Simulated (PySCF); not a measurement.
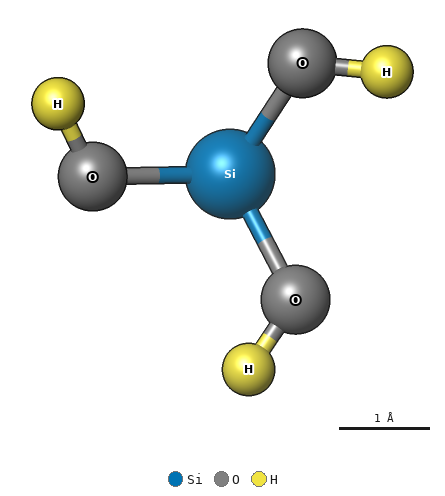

Figure 1. The structure as given in the input (ball-and-stick view, seen at a tilt).

**SiH3O3: geometry relaxation**

- system: SiH3O3, multiplicity 2, SMILES O[Si](O)O
- method: PBE0-D3(BJ)/def2-SVP geometry optimisation, gas phase (PySCF 2.14.0)

The input
```
{"job": {"xc": "PBE0", "basis": "def2-SVP", "d3": "d3bj", "grid": 2, "kind": "geom", "shake": 0.01}, "charge": 0, "multiplicity": 2}
Si    -0.527756    -0.157568    -0.072774
O     -0.085995    -0.490585     1.448530
O     -0.320298     1.462442    -0.343072
O      0.433162    -0.969685    -1.116525
H     -0.159497     0.181909     2.109373
H     -0.061384     1.758682    -1.212338
H      0.752387    -1.819197    -0.836043
```

The first line tells a small driver script what to run in PySCF; the rest is the geometry in Å.

Hardware: 1 CPU thread, shared host.

Launched with:
```bash
OMP_NUM_THREADS=1 python <driver script> task.json out
```

The program's output
```
step   0  E = -516.41868069  max force = 0.019501
step   1  E = -516.42097372  max force = 0.001387
step   2  E = -516.42102634  max force = 0.000720
step   3  E = -516.42117264  max force = 0.002122
step   4  E = -516.42146038  max force = 0.005080
step   5  E = -516.42138038  max force = 0.008027
step   6  E = -516.42185913  max force = 0.004637
step   7  E = -516.42203351  max force = 0.002485
step   8  E = -516.42214496  max force = 0.000715
step   9  E = -516.42215148  max force = 0.000388
optimisation converged
```

Trajectory as extended XYZ (Å, eV, eV/Å), 10 frames, from step=0 to step=9
```
7
Properties=species:S:1:pos:R:3:forces:R:3 step=0 energy=-14052.46807
Si   -0.5278   -0.1576   -0.0728   -1.0028   0.6249  -0.8045
O    -0.0860   -0.4906    1.4485    0.5041  -0.9409   0.6738
O    -0.3203    1.4624   -0.3431   -0.0724   0.1460   0.4538
O     0.4332   -0.9697   -1.1165    0.3511   0.1248  -0.7041
H    -0.1595    0.1819    2.1094   -0.0945   0.6476   0.6358
H    -0.0614    1.7587   -1.2123    0.0817   0.0489  -0.4108
H     0.7524   -1.8192   -0.8360    0.2328  -0.6513   0.1561
7
Properties=species:S:1:pos:R:3:forces:R:3 step=1 energy=-14052.53046
Si   -0.5368   -0.1320   -0.0898    0.0221  -0.0713  -0.0085
O    -0.0726   -0.4858    1.4660    0.0179   0.0161   0.0658
O    -0.3218    1.4947   -0.3427    0.0477   0.0711  -0.0490
O     0.4571   -0.9591   -1.1380    0.0150  -0.0051   0.0362
H    -0.1867    0.2092    2.1241   -0.0251  -0.0313  -0.0627
H    -0.0855    1.7644   -1.2372   -0.0344  -0.0262   0.0330
H     0.7394   -1.8367   -0.8563   -0.0431   0.0468  -0.0147
7
Properties=species:S:1:pos:R:3:forces:R:3 step=2 energy=-14052.53190
Si   -0.5291   -0.1311   -0.0874   -0.0217  -0.0270  -0.0172
O    -0.0693   -0.4856    1.4697    0.0315  -0.0053   0.0089
O    -0.3140    1.4963   -0.3431    0.0370   0.0195   0.0105
O     0.4630   -0.9571   -1.1363    0.0218   0.0243   0.0202
H    -0.1975    0.2089    2.1240   -0.0270   0.0073  -0.0046
H    -0.0922    1.7624   -1.2415   -0.0215  -0.0082  -0.0096
H     0.7323   -1.8391   -0.8594   -0.0201  -0.0105  -0.0082
7
Properties=species:S:1:pos:R:3:forces:R:3 step=3 energy=-14052.53588
Si   -0.5031   -0.1282   -0.0804   -0.0703   0.0880  -0.0188
O    -0.0547   -0.4787    1.4815    0.0424  -0.0183  -0.0946
O    -0.2801    1.5000   -0.3426    0.0089  -0.0947   0.1068
O     0.4913   -0.9504   -1.1256    0.0451   0.0445  -0.0089
H    -0.2435    0.2100    2.1250   -0.0316   0.0555   0.1051
H    -0.1203    1.7558   -1.2556   -0.0074   0.0342  -0.0795
H     0.7034   -1.8540   -0.8762    0.0129  -0.1091  -0.0101
7
Properties=species:S:1:pos:R:3:forces:R:3 step=4 energy=-14052.54371
Si   -0.4376   -0.1195   -0.0664   -0.1008   0.2409  -0.0094
O    -0.0211   -0.4472    1.5108    0.0621  -0.0003  -0.2452
O    -0.1959    1.5070   -0.3492   -0.0096  -0.2612   0.2104
O     0.5647   -0.9491   -1.0919    0.0944   0.0582  -0.0125
H    -0.3556    0.2069    2.1286   -0.0554   0.0844   0.2341
H    -0.1932    1.7483   -1.2785   -0.0132   0.0935  -0.1526
H     0.6318   -1.8917   -0.9274    0.0225  -0.2155  -0.0248
7
Properties=species:S:1:pos:R:3:forces:R:3 step=5 energy=-14052.54153
Si   -0.3355   -0.1061   -0.0470   -0.0284   0.4128   0.0066
O     0.0243   -0.3636    1.5584    0.0590  -0.0320  -0.3670
O    -0.0513    1.5058   -0.3894   -0.0800  -0.3638   0.2885
O     0.6808   -0.9829   -1.0111    0.1265   0.0325  -0.0259
H    -0.5302    0.1847    2.1174   -0.0761   0.0935   0.3150
H    -0.3124    1.7431   -1.2816   -0.0114   0.1364  -0.1971
H     0.5175   -1.9265   -1.0207    0.0104  -0.2792  -0.0201
7
Properties=species:S:1:pos:R:3:forces:R:3 step=6 energy=-14052.55456
Si   -0.3862   -0.1086   -0.0628   -0.0545   0.2118   0.0082
O     0.0024   -0.4046    1.5277    0.0288   0.0345  -0.2161
O    -0.1255    1.5102   -0.3677   -0.0139  -0.2384   0.1389
O     0.6275   -0.9692   -1.0512    0.0763   0.0252   0.0057
H    -0.4431    0.1923    2.1354   -0.0319   0.0298   0.1741
H    -0.2547    1.7587   -1.2871   -0.0115   0.0831  -0.0921
H     0.5726   -1.9242   -0.9683    0.0067  -0.1460  -0.0188
7
Properties=species:S:1:pos:R:3:forces:R:3 step=7 energy=-14052.55930
Si   -0.3892   -0.1048   -0.0701   -0.0177   0.1008   0.0168
O     0.0020   -0.3984    1.5187   -0.0014   0.0416  -0.1086
O    -0.1246    1.5104   -0.3716   -0.0017  -0.1278   0.0418
O     0.6295   -0.9773   -1.0461    0.0349   0.0060   0.0083
H    -0.4402    0.1842    2.1443   -0.0079  -0.0057   0.0807
H    -0.2552    1.7737   -1.2878   -0.0070   0.0478  -0.0278
H     0.5709   -1.9331   -0.9614    0.0009  -0.0627  -0.0111
7
Properties=species:S:1:pos:R:3:forces:R:3 step=8 energy=-14052.56234
Si   -0.3797   -0.0969   -0.0775    0.0070  -0.0181   0.0162
O     0.0062   -0.3794    1.5124   -0.0182   0.0231   0.0058
O    -0.1026    1.5108   -0.3853    0.0096   0.0026  -0.0368
O     0.6439   -0.9938   -1.0290   -0.0119  -0.0047   0.0006
H    -0.4575    0.1672    2.1558    0.0112  -0.0223  -0.0165
H    -0.2697    1.7964   -1.2896    0.0034  -0.0004   0.0260
H     0.5525   -1.9497   -0.9607   -0.0011   0.0199   0.0046
7
Properties=species:S:1:pos:R:3:forces:R:3 step=9 energy=-14052.56251
Si   -0.3773   -0.0952   -0.0777    0.0078  -0.0093   0.0101
O     0.0076   -0.3759    1.5123   -0.0097   0.0077   0.0069
O    -0.0943    1.5106   -0.3888    0.0063   0.0078  -0.0199
O     0.6448   -0.9963   -1.0264   -0.0125  -0.0031  -0.0047
H    -0.4625    0.1633    2.1570    0.0046  -0.0117  -0.0113
H    -0.2718    1.7995   -1.2898    0.0030  -0.0017   0.0131
H     0.5467   -1.9514   -0.9605    0.0005   0.0103   0.0058
```

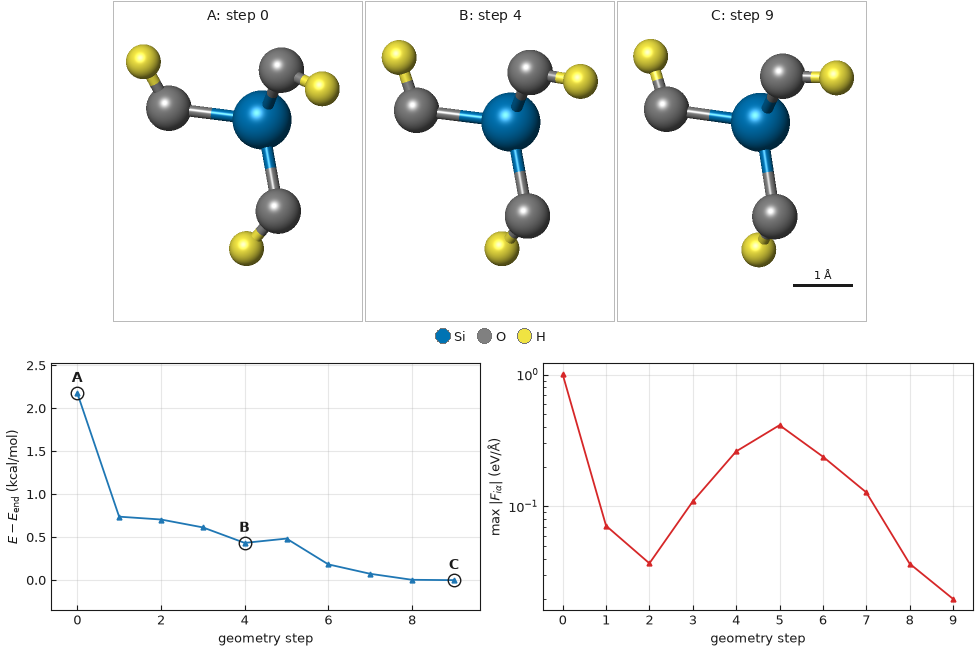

Figure 2. Frames of the relaxation (ball-and-stick view, seen at a tilt) above the curves, on which the letters mark them (steps are counted from 0).

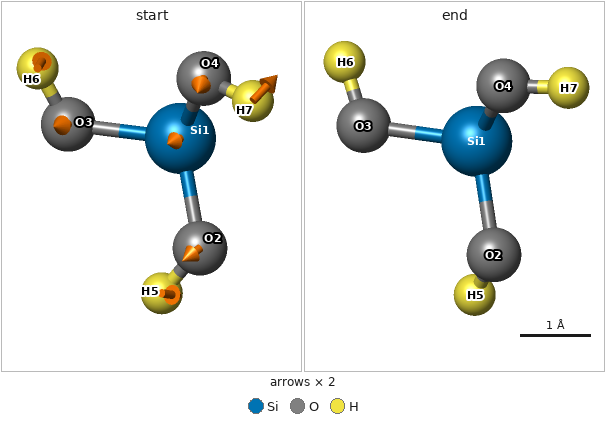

Figure 3. Before (left) and after (right) the relaxation, at one scale (ball-and-stick view, seen at a tilt). The orange arrows give the displacements, magnified 2 times. After 9 geometry steps the energy has fallen by 2.18 kcal/mol. Largest force component: 1 eV/Å at the start, 0.02 eV/Å at the end. The atom that moves furthest after the best rigid fit is H7 (0.28 Å). Largest moves by element: H 0.28 Å, O 0.21 Å, Si 0.16 Å. Distances before and after: Si1–O2 1.619 → 1.660 Å, Si1–O4 1.635 → 1.660 Å, O2–H5 0.946 → 0.963 Å, Si1–O3 1.655 → 1.660 Å. Among the angles that change: Si1–O3–H6 119.1° → 115.7°. (Atoms are counted from 1 in the order of the input.)

Key numbers

| quantity | value |
| --- | --- |
| outcome | converged |
| total energy | −516.422151 hartree |
| ⟨S²⟩ | 0.752 |
| dipole moment | 1.78 D |
| point group | C1 |
| wall time | 41 s |
| peak memory | 0.4 GiB |

Hardware used: one thread of Arm Neoverse V1. The machine was shared with other jobs.
